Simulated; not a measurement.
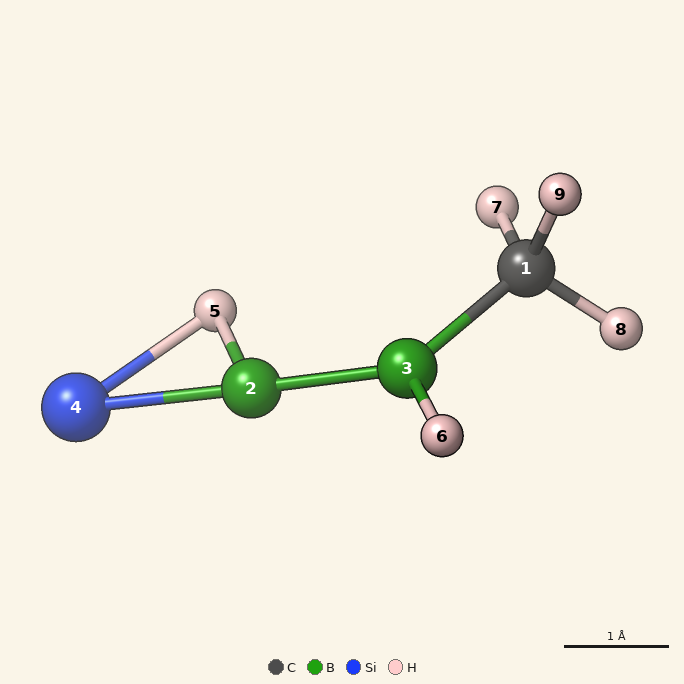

Orthographic view. Depth is shown by fading: the farther an atom, the more it takes the colour of the background. The species has charge −1 and is a spin singlet. Computed geometry: PBE-D4/def2-SVPD optimisation. No frequency run is at hand to confirm it as a minimum.

Write a Z-matrix (Å, degrees) in the order of the atom numbers, with these reference atoms: 2 to 1; 3 to 1, 2; 4 to 2, 1, 3; 5 to 2, 3, 1; 6 to 3, 1, 2; 7 to 1, 3, 6; 8 to 1, 7, 3; 9 to 1, 7, 8.

```
C  
B    1   2.896
B    1   1.600   2    26.7
Si   2   1.841   1   153.0   3   179.0
H    2   1.393   3   117.8   1     0.0
H    3   1.239   1   113.5   2  -179.9
H    1   1.110   3   114.7   6   179.9
H    1   1.115   7   107.8   3   123.8
H    1   1.115   7   107.8   8   112.5
```

The run behind this (9 atoms in its input) took 33 s on 2 threads of Intel Xeon Platinum 8488C. The host was shared with other jobs. The program was a development build.
